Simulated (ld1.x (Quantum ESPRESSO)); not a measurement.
**Pseudopotential generation for Tb: ultrasoft, PBE**

Aim: build the potential from the settings below, then test how well it stands in for the atom: other configurations, scattering, ghost states and the plane-wave cutoff that it needs.

The numbers are computed with ld1.x (Quantum ESPRESSO) 7.5 (PBE, scalar-relativistic, spin-unpolarised reference atom).

### Step 1. Starting point

Typed settings, in words:

* element: terbium (Tb, Z = 65)
* type: ultrasoft
* frozen core: [Kr]
* valence charge: 29
* reference configuration: 4d10 4f8 5s2 5p6 5d1 6s2 6p0
* partial waves: 5s (bound): rcut 1.70, rcutus 1.75 bohr; 6s (bound): rcut 1.70, rcutus 1.75 bohr; 5p (bound): rcut 2.00, rcutus 2.35 bohr; 6p (bound, empty): rcut 2.00, rcutus 2.35 bohr; 4d (bound): rcut 0.85, rcutus 1.00 bohr; 5d (bound): rcut 0.85, rcutus 1.00 bohr; 4f (bound): rcut 1.00, rcutus 1.15 bohr; 4f channel at 0.75 Ry: rcut 1.00, rcutus 1.15 bohr
* local potential: all-electron potential smoothed inside 2.30 bohr (lloc = -1)
* core correction: Bessel-smoothed model core inside 0.50 bohr
* augmentation charge: PSQ, radius 0.95 bohr

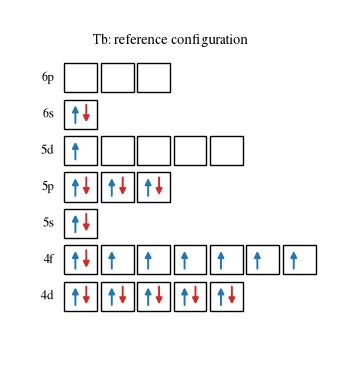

The outer shells as boxes. The arrows follow Hund's rule for the drawing; the calculation itself is spin-unpolarised.

An earlier all-electron run gives the scale for the radii.

All-electron outer shells of the reference configuration (PBE, scalar-relativistic, ld1.x):

| shell | level (eV) | outermost node (bohr) | outermost maximum (bohr) |
| --- | --- | --- | --- |
| 4s | -384.99 | 0.28 | 0.50 |
| 4p | -287.57 | 0.28 | 0.53 |
| 4d | -153.88 | 0.26 | 0.55 |
| 5s | -51.27 | 0.64 | 1.18 |
| 5p | -27.89 | 0.69 | 1.33 |
| 4f | -8.97 | – | 0.55 |
| 6s | -4.19 | 1.57 | 3.32 |
| 5d | -2.42 | 0.77 | 1.94 |
| 6p | -1.33 | 1.89 | 4.54 |

### Step 2. Generating the potential

Tb.in

```
 &input
   title='Tb', zed=65., rel=1, dft='PBE', iswitch=3,
   config='[Xe] 4f8 5d1 6s2 6p0',
   nld=4, rlderiv=2.55, eminld=-13.0, emaxld=5.0, deld=0.04
 /
 &inputp
   pseudotype=3, tm=.true., lloc=-1, rcloc=2.30,
   nlcc=.true., new_core_ps=.true., rcore=0.50,
   which_augfun='PSQ', rmatch_augfun=0.95,
   file_pseudopw='Tb.UPF', file_wfcaegen='ae.wfc', file_wfcncgen='nc.wfc', file_beta='beta', file_chi='chi', file_wfcusgen='us.wfc'
 /
8
5S  1  0   2.00   0.00  1.70  1.75  0.0
6S  2  0   2.00   0.00  1.70  1.75  0.0
5P  2  1   6.00   0.00  2.00  2.35  0.0
6P  3  1   0.00   0.00  2.00  2.35  0.0
4D  3  2  10.00   0.00  0.85  1.00  0.0
5D  4  2   1.00   0.00  0.85  1.00  0.0
4F  4  3   8.00   0.00  1.00  1.15  0.0
4F  4  3   0.00   0.75  1.00  1.15  0.0
 &test
   configts(1)='4d10 4f8 5s2 5p6 5d1 6s2 6p0'
 /
```

Run with:

```sh
$ ld1.x < Tb.in > Tb.out
```

The output, Tb.out (without the banner and most projector matrices):

```text
     Program LD1 v.7.5
     --------------------------- All-electron run ----------------------------

     Tb
     scalar relativistic calculation

     atomic number is 65.00
     dft =PBE   lsd =0 sic =0 latt =0  beta=0.20 tr2=1.0E-14
     Exchange-correlation= PBE
                           (   1   4   3   4   0   0   0)
     mesh =1263 r(mesh) =  99.54529 a.u. xmin = -7.00 dx = 0.01250
     1 Ry =  13.60569312 eV, c = 137.03599908

     n l     nl                  e(Ry)          e(Ha)          e(eV)
     1 0     1S 1( 2.00)     -3812.2776     -1906.1388    -51868.6793
     2 0     2S 1( 2.00)      -632.3798      -316.1899     -8603.9655
     2 1     2P 1( 6.00)      -561.9317      -280.9659     -7645.4709
     3 0     3S 1( 2.00)      -140.7124       -70.3562     -1914.4895
     3 1     3P 1( 6.00)      -118.9913       -59.4957     -1618.9595
     4 0     4S 1( 2.00)       -28.2963       -14.1482      -384.9911
     4 1     4P 1( 6.00)       -21.1363       -10.5682      -287.5742
     3 2     3D 1(10.00)       -90.7048       -45.3524     -1234.1010
     5 0     5S 1( 2.00)        -3.7685        -1.8843       -51.2737
     5 1     5P 1( 6.00)        -2.0498        -1.0249       -27.8887
     4 2     4D 1(10.00)       -11.3101        -5.6550      -153.8814
     4 3     4F 1( 8.00)        -0.6593        -0.3296        -8.9697
     5 2     5D 1( 1.00)        -0.1781        -0.0891        -2.4233
     6 0     6S 1( 2.00)        -0.3083        -0.1541        -4.1941
     6 1     6P 1( 0.00)        -0.0979        -0.0489        -1.3320

     final scf error:  6.3E-15 reached in  30 iterations

     Etot =  -23417.588581 Ry,  -11708.794291 Ha, -318612.523919 eV

     Ekin =   25206.967748 Ry,   12603.483874 Ha,  342958.267744 eV
     Encl =  -57202.371831 Ry,  -28601.185916 Ha, -778277.917041 eV
     Eh   =    9088.829806 Ry,    4544.414903 Ha,  123659.829193 eV
     Exc  =    -511.014305 Ry,    -255.507153 Ha,   -6952.703815 eV

     normalization and overlap integrals

     s(1S/1S) =  1.000000  <r> =   0.0215  <r2> =    0.0006  r(max) =   0.0136
     s(2S/2S) =  1.000000  <r> =   0.0915  <r2> =    0.0099  r(max) =   0.0772
     s(2P/2P) =  1.000000  <r> =   0.0809  <r2> =    0.0080  r(max) =   0.0632
     s(3S/3S) =  1.000000  <r> =   0.2394  <r2> =    0.0655  r(max) =   0.2205
     s(3P/3P) =  1.000000  <r> =   0.2381  <r2> =    0.0657  r(max) =   0.2150
     s(4S/4S) =  1.000000  <r> =   0.5408  <r2> =    0.3301  r(max) =   0.5031
     s(4P/4P) =  1.000000  <r> =   0.5726  <r2> =    0.3729  r(max) =   0.5289
     s(3D/3D) =  1.000000  <r> =   0.2165  <r2> =    0.0551  r(max) =   0.1761
     s(5S/5S) =  1.000000  <r> =   1.3068  <r2> =    1.9213  r(max) =   1.1772
     s(5P/5P) =  1.000000  <r> =   1.5341  <r2> =    2.6766  r(max) =   1.3339
     s(4D/4D) =  1.000000  <r> =   0.6214  <r2> =    0.4479  r(max) =   0.5491
     s(4F/4F) =  1.000000  <r> =   0.8408  <r2> =    0.9337  r(max) =   0.5491
     s(5D/5D) =  1.000000  <r> =   2.8486  <r2> =   10.1273  r(max) =   1.9408
     s(6S/6S) =  1.000000  <r> =   3.9380  <r2> =   17.6463  r(max) =   3.3222
     s(6P/6P) =  1.000000  <r> =   5.6020  <r2> =   36.3090  r(max) =   4.5408

     ------------------------ End of All-electron run ------------------------

     --------------------- Generating US pseudopotential ---------------------

      Generating local potential from pseudized AE potential:
      Matching radius rcloc =   2.3000

      Local pseudo, rcloc= 2.283 Estimated cut-off energy=     4.81 Ry

      Computing core charge for nlcc:

       r > 0.50 : true rho core
      Core charge pseudized with two Bessel functions
      Integrated core pseudo-charge :  11.74
      Wfc-us  5S rcutus= 1.734  Estimated cut-off energy=    17.38 Ry
      Wfc-us  6S rcutus= 1.734  Estimated cut-off energy=    31.33 Ry
      Wfc-us  5P rcutus= 2.341  Estimated cut-off energy=    15.49 Ry
      Wfc-us  6P rcutus= 2.341  Estimated cut-off energy=    28.30 Ry
      Wfc-us  4D rcutus= 1.001  Estimated cut-off energy=   121.79 Ry
      Wfc-us  5D rcutus= 1.001  Estimated cut-off energy=   213.44 Ry
      Wfc-us  4F rcutus= 1.163  Estimated cut-off energy=   117.10 Ry
      Wfc-us  4F rcutus= 1.163  Estimated cut-off energy=   137.55 Ry

     Q pseudized with Bessel functions
     Expected ecutrho=     639.5277 due to l1=  3   l2=  3

     ------------------- End of pseudopotential generation -------------------

     [... the all-electron block is printed once more ...]


     Computing logarithmic derivative in   2.53928
     Computing logarithmic derivative in   2.53928
     Computing the partial wave expansion
     R is outside the sphere for l=    0 j= 0.00
     R is outside the sphere for l=    0 j= 0.00
     R is outside the sphere for l=    1 j= 0.00
     R is outside the sphere for l=    1 j= 0.00
     R is outside the sphere for l=    2 j= 0.00
     R is outside the sphere for l=    2 j= 0.00
     R is outside the sphere for l=    3 j= 0.00
     R is outside the sphere for l=    3 j= 0.00

     ---------------------- Testing the pseudopotential ----------------------

     Tb
     scalar relativistic calculation

     atomic number is 65.00   valence charge is 29.00
     dft =PBE   lsd =0 sic =0 latt =0  beta=0.20 tr2=1.0E-14
     mesh =1263 r(mesh) =  99.54529 xmin = -7.00 dx = 0.01250

     n l     nl             e AE (Ry)        e PS (Ry)    De AE-PS (Ry)
     3 2     4D   1(10.00)      -11.31007      -11.30998       -0.00009
     4 3     4F   1( 8.00)       -0.65926       -0.65919       -0.00008
     1 0     5S   1( 2.00)       -3.76855       -3.76850       -0.00005
     2 1     5P   1( 6.00)       -2.04978       -2.04974       -0.00004
     4 2     5D   1( 1.00)       -0.17811       -0.17809       -0.00002
     2 0     6S   1( 2.00)       -0.30826       -0.30825       -0.00001
     3 1     6P   1( 0.00)       -0.09790       -0.09789       -0.00000

     eps = 2.2E-15  iter =  6

     Etot =  -23417.588581 Ry,  -11708.794291 Ha, -318612.523919 eV
     Etotps =  -905.799674 Ry,    -452.899837 Ha,  -12324.032397 eV

     Ekin =     253.940156 Ry,     126.970078 Ha,    3455.031841 eV
     Encl =   -1577.047451 Ry,    -788.523725 Ha,  -21456.823655 eV
     Ehrt =     742.213928 Ry,     371.106964 Ha,   10098.334932 eV
     Ecxc =    -115.256459 Ry,     -57.628230 Ha,   -1568.144015 eV
     (Ecc =     -36.386084 Ry,     -18.193042 Ha,    -495.057896 eV)
     Epseu=    -209.649848 Ry,    -104.824924 Ha,   -2852.431499 eV

     ---------------------- End of pseudopotential test ----------------------
```

Run time: 2.4 s. Hardware: 1 thread of AMD EPYC 9R45, shared host. (Generation and the later configuration tests together.)

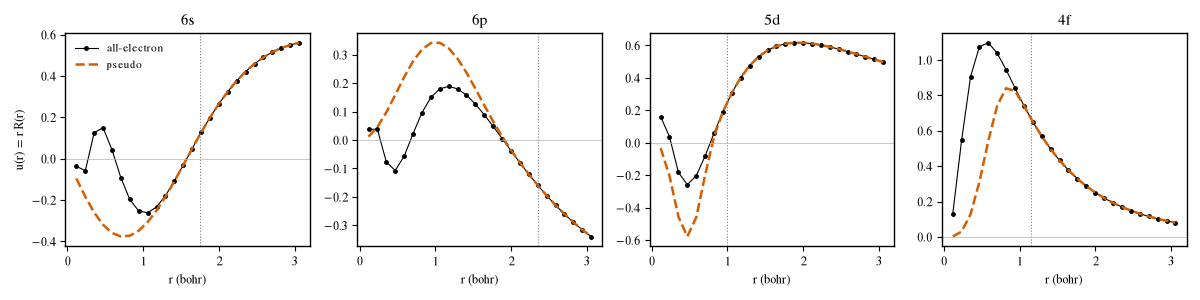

Bound waves of the atom and their pseudo partners (6s, 6p, 5d, 4f), with the matching radii dotted. The curves join 26 sampled radii, too few to resolve the innermost nodes.

### Step 3. Configuration tests

Tb.test.in

```
 &input
   title='Tb', zed=65., rel=1, dft='PBE', iswitch=2,
   config='[Xe] 4f8 5d1 6s2 6p0'
 /
 &test
   file_pseudo='Tb.UPF', nconf=8,
   configts(1)='4d10 4f8 5s2 5p6 5d1 6s2 6p0',
   configts(2)='4d10 4f9 5s2 5p6 5d0 6s2 6p0',
   configts(3)='4d10 4f9 5s2 5p6 5d0 6s1 6p0',
   configts(4)='4d10 4f9 5s2 5p6 5d0 6s0 6p0',
   configts(5)='4d10 4f8 5s2 5p6 5d0 6s0 6p0',
   configts(6)='4d10 4f8 5s2 5p6 5d0 6s2 6p0',
   configts(7)='4d10 4f9 5s2 5p6 5d0.5 6s1.5 6p0',
   configts(8)='4d10 4f9 5s2 5p6 5d0 6s1.5 6p0'
 /
```

Run with:

```sh
$ ld1.x < Tb.test.in > Tb.test.out
```

Tb.test.out, the pseudopotential blocks:

```text
     ---------------------- Testing the pseudopotential ----------------------

     Tb
     scalar relativistic calculation

     atomic number is 65.00   valence charge is 29.00
     dft =PBE   lsd =0 sic =0 latt =0  beta=0.20 tr2=1.0E-14
     mesh =1263 r(mesh) =  99.54529 xmin = -7.00 dx = 0.01250

     n l     nl             e AE (Ry)        e PS (Ry)    De AE-PS (Ry)
     3 2     4D   1(10.00)      -11.31007      -11.30998       -0.00009
     4 3     4F   1( 8.00)       -0.65926       -0.65919       -0.00008
     1 0     5S   1( 2.00)       -3.76855       -3.76850       -0.00005
     2 1     5P   1( 6.00)       -2.04978       -2.04974       -0.00004
     4 2     5D   1( 1.00)       -0.17811       -0.17809       -0.00002
     2 0     6S   1( 2.00)       -0.30826       -0.30825       -0.00001
     3 1     6P   1( 0.00)       -0.09790       -0.09789       -0.00000

     eps = 2.3E-15  iter =  6

     Etot =  -23417.588581 Ry,  -11708.794291 Ha, -318612.523920 eV
     Etotps =  -905.799674 Ry,    -452.899837 Ha,  -12324.032395 eV

     Ekin =     253.940157 Ry,     126.970078 Ha,    3455.031842 eV
     Encl =   -1577.047451 Ry,    -788.523725 Ha,  -21456.823655 eV
     Ehrt =     742.213928 Ry,     371.106964 Ha,   10098.334932 eV
     Ecxc =    -115.256459 Ry,     -57.628230 Ha,   -1568.144015 eV
     (Ecc =     -36.386084 Ry,     -18.193042 Ha,    -495.057896 eV)
     Epseu=    -209.649848 Ry,    -104.824924 Ha,   -2852.431499 eV

     ---------------------- End of pseudopotential test ----------------------
```

7 tests gave no usable energy difference (4d10 4f9 5s2 5p6 5d0 6s2 6p0; 4d10 4f9 5s2 5p6 5d0 6s1 6p0; 4d10 4f9 5s2 5p6 5d0 6s0 6p0; 4d10 4f8 5s2 5p6 5d0 6s0 6p0; others); the test run stopped with "negative rho".

### Step 4. Logarithmic derivatives

Taken from the files of the generation run. The phase is arctan(r·u′/u) with u = r·R, unwrapped, with energies in Ry. A pole is an energy at which the radial function vanishes at the test radius. The pseudo phase is shifted by a multiple of π to meet the all-electron one at the reference energy. Levels narrower than the energy grid can be missing from the poles. Left out: p, where the overlap operator is not positive , so their phases aren't trusted. The last column is the largest difference on the grid between −1 and +1 Ry.

| channel | radius (bohr) | reference (Ry) | poles AE | poles PS | window around the reference with phases within 0.05 rad (Ry) | largest difference near zero (rad) |
| --- | --- | --- | --- | --- | --- | --- |
| s | 2.54 | -0.31 | -3.62, 4.32 | -3.62, 4.11 | the whole range | 0.004 |
| d | 2.54 | -0.18 | -11.30, 1.10 | -11.30, 1.11 | below 3.6 | 0.002 |
| f | 2.54 | -0.66 | -0.61, 4.56 | -0.61, 4.63 | the whole range | 0.000 |

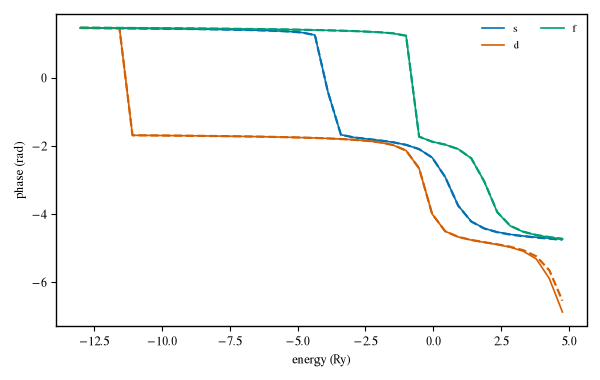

All-electron (solid) and pseudo (dashed) phases against energy.

### Step 5. Plane-wave convergence, by spherical Bessel functions

A separate test, outside the generator: the pseudo-atom's Hamiltonian at the reference potential is diagonalised in spherical Bessel functions j_l(qr) that vanish at 20 bohr, with q² up to the cutoff.

No cutoffs are read. The overlap operator is not positive in p (lowest eigenvalue -1.179), so the test is not defined there. The ghost test is not conclusive.

### Step 6. Outcome

| quantity | value |
| --- | --- |
| cutoffs | not determined |
| bound ghosts | not determined |
| configuration tests | no usable energy difference |
| largest phase difference near zero energy, channels read | 0.004 rad |
| lowest eigenvalue of the overlap (Bessel basis) | -1.179 (p) |
| density cutoff estimated by the generator | 640 Ry |

**Reading.** The overlap operator is not positive definite in p, so a plane-wave run would break down once the basis is large enough. The test run broke off, so later configurations gave nothing; no test gave an energy difference. No cutoffs are read. Ghosts could not be judged. Near zero energy the phases of the channels with partial waves that could be evaluated agree within 0.004 rad. These are tests on the free atom; a crystal test is still owed.
